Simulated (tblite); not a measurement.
Nudged elastic band of C3H11OPSi

System: C3H11OPSi.
Method: GFN2-xTB climbing-image nudged elastic band, gas phase (tblite 0.8.0).

It belongs to a series of runs on one base structure; here: cPr replaced by SiH3.

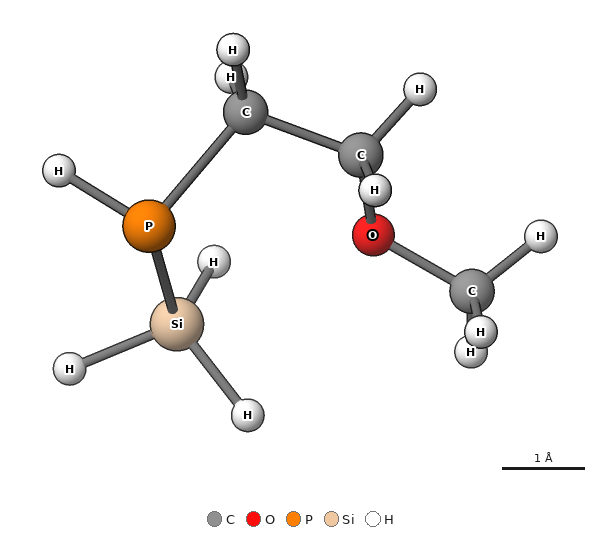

**Figure 1.** The structure as given in the input (ball-and-stick view, seen at a tilt). Bond lengths as drawn: C–C 1.52 Å, C–H 1.09 to 1.10 Å, C–O 1.40 to 1.41 Å, C–P 1.87 Å, H–P 1.39 Å, H–Si 1.46 to 1.47 Å and P–Si 2.24 Å.

### Results in brief

| quantity | value |
| --- | --- |
| outcome | converged |
| forward barrier | 0.201 eV |
| hardware | 1 CPU thread, shared host |
| wall time | 8.2 s |
| peak memory | 0.19 GiB |

### The input
```
{"job": {"kind": "neb", "xc": "GFN2-xTB", "basis": "xTB", "atoms": [1, 2, 3, 4], "turn": 120}, "charge": 0, "multiplicity": 1}
C     -1.386655     1.567455     0.829762
O     -0.704483     0.618453     0.053830
C     -1.133740    -0.704418     0.268799
C     -0.190216    -1.626765    -0.481074
P      1.537529    -1.407957     0.195175
Si     1.966013     0.666620    -0.532126
H     -1.271180     1.362055     1.900993
H     -0.950462     2.536032     0.595259
H     -2.455960     1.578471     0.585731
H     -1.110864    -0.939522     1.344765
H     -2.169775    -0.827307    -0.086619
H     -0.214328    -1.396300    -1.547465
H     -0.497427    -2.664774    -0.334832
H      2.156361    -2.057243    -0.868605
H      1.235236     1.053014    -1.737115
H      3.397585     0.654852    -0.873859
H      1.785368     1.599363     0.576655
```

The first line tells a small driver script what to run in tblite; the rest is the geometry in Å.

Launched with:
```bash
OMP_NUM_THREADS=1 python <driver script> task.json out
```

### Log
```
image   E - E0 / eV
  0      -0.0000
  1       0.0152
  2       0.0752
  3       0.1454
  4       0.1920
  5       0.2011
  6       0.1815
  7       0.1540
  8       0.1338
```

Hardware: one thread of Intel Xeon at 2.5 GHz. The machine was shared with other jobs.
